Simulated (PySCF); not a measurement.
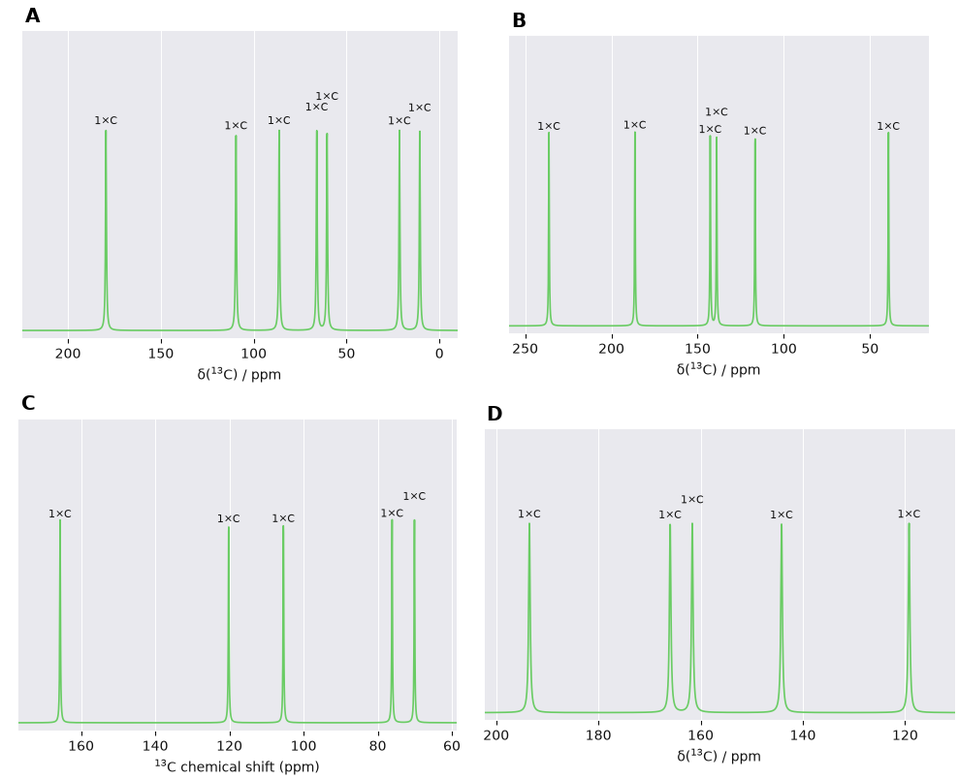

GIAO shifts, PBE0/pcSseg-1 in PySCF 2.14.0, at a GFN2-xTB geometry (no frequency check), against TMS for ¹³C computed at the same level. Gas phase, fully decoupled, line heights follow the number of nuclei, widths are arbitrary (no quadrupolar broadening); values of one conformer, averaged over methyl-type rotors and exact or near symmetry; other conformers aren't averaged in.

Question: Assign the panels.
1. C₅H₇NO₂, SMILES N#C/C=C\[C@H](O)CO
2. C₅H₄FS₂⁺, SMILES C=C(F)c1cs[cH+]s1
3. C₇H₈O₂, SMILES CO[C@@H]1C[C@@H]1C#CC=O
4. C₆H₅FS₂, SMILES CC(=S)c1ccc(F)s1

Answer: A: 3 (179.5 (1 C), 109.5 (1 C), 86.3 (1 C), 66.1 (1 C), 60.5 (1 C), 21.5 (1 C), 10.6 (1 C) ppm)
B: 4 (236.2 (1 C), 186.3 (1 C), 142.7 (1 C), 139.0 (1 C), 116.7 (1 C), 39.3 (1 C) ppm)
C: 1 (165.6 (1 C), 120.2 (1 C), 105.4 (1 C), 76.1 (1 C), 70.1 (1 C) ppm)
D: 2 (193.5 (1 C), 166.0 (1 C), 161.6 (1 C), 144.2 (1 C), 119.2 (1 C) ppm)

Limits of at least one run: the tight-binding geometry is rougher than a DFT one and adds to the error.

Time and hardware: 4 timed runs behind this (PBE0/pcSseg-1 NMR shielding; inputs of 12 to 17 atoms) took 17 to 37 s of wall time each, on one thread of various AMD EPYC, Arm Neoverse and Intel Xeon processors. The hosts were shared, so the times are rough.
